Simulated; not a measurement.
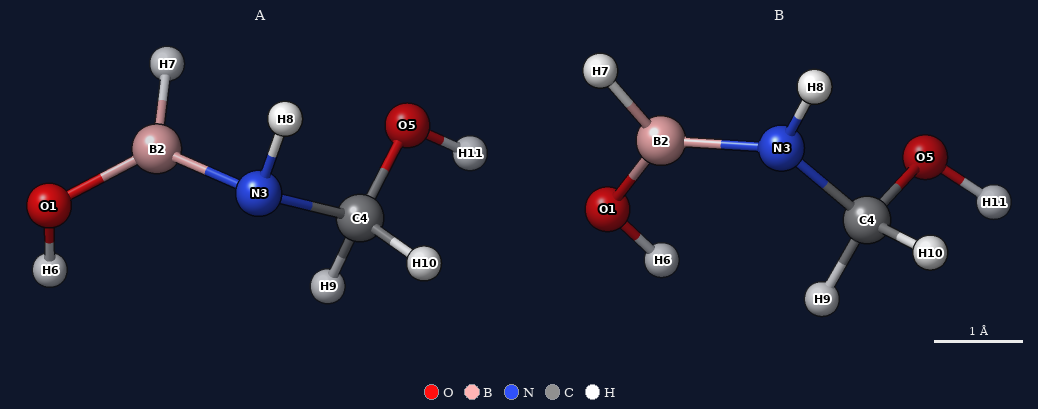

Two geometries of CH6BNO2 (coarse preliminary run), drawn at one scale. One is the start of a relaxation, the other its converged end. A ball-and-stick model, seen at a tilt.

Theory: RKS PBE-D4/def2-SVP. Set-up: force threshold 0.03 eV/Å; at most 200 steps.

Which geometry has the lower energy?

Answer. Structure B is the relaxed one. The start comes from a force field. The atom that moves furthest after the best rigid fit is H7 (1.85 Å). Largest moves by element: H 1.85 Å, O 0.88 Å, N 0.58 Å, B 0.33 Å, C 0.14 Å. Among the contacts that change: B2–N3 1.537 → 1.427 Å, C4–O5 1.332 → 1.420 Å, O1–H6 1.046 → 0.975 Å, N3–C4 1.493 → 1.428 Å. Among the angles between lasting bonds that change: B2–N3–C4 109.1° → 126.9°, B2–N3–H8 104.3° → 117.7°, C4–N3–H8 104.6° → 114.5°. Among other motions, groups turn about O1–B2 by about 85°. Over 22 accepted moves (24 points after the start) the energy falls by 189.6 kJ/mol. The largest force component goes from 4 to 0.012 eV/Å. The line search rejected the trial steps at points 13, 19 of the run, counted from 0. The run took about 100 core-seconds on a shared host.

Hardware: 4 threads of Arm Neoverse V1. The machine was shared, and the program was a development build.
